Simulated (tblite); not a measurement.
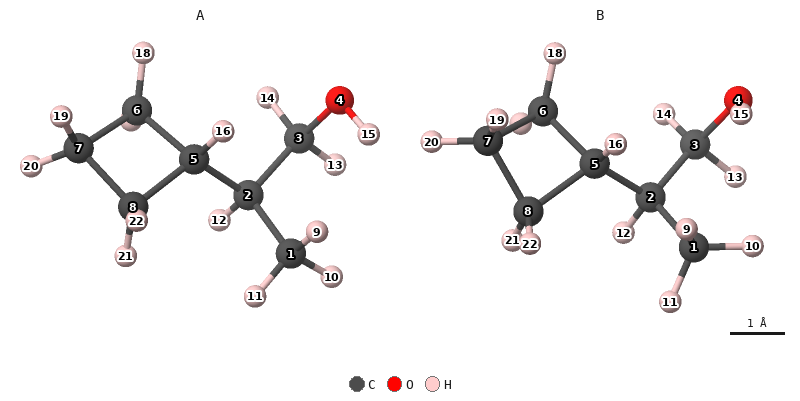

Two geometries of C7H14O, drawn at one scale. One is the start of a relaxation, the other its converged end. The picture is a ball-and-stick view, seen at a tilt.

Method: GFN2-xTB geometry optimisation, gas phase in tblite. 

> Which of the two is the end point?

Structure A is the relaxed one. The largest move after the best rigid fit is that of an H atom, 0.92 Å. By element the largest moves are H 0.92 Å, C 0.34 Å, O 0.33 Å. Some distances before and after: C–C 1.493 → 1.538 Å, C–H 1.139 → 1.101 Å, C–O 1.381 → 1.406 Å, C–H 1.116 → 1.092 Å. Bond angles that change, for instance: H–C–H 117.4° → 108.8°, H–C–H 116.3° → 109.0°, O–C–H 112.4° → 105.2°. Groups turn about C–O by about 45°, C–C by about 35°. The energy falls by 0.983 eV in 105 geometry steps. Cost: 1.3 s on 1 thread of Intel(R) Xeon(R) Platinum 8488C, with other jobs on the host.
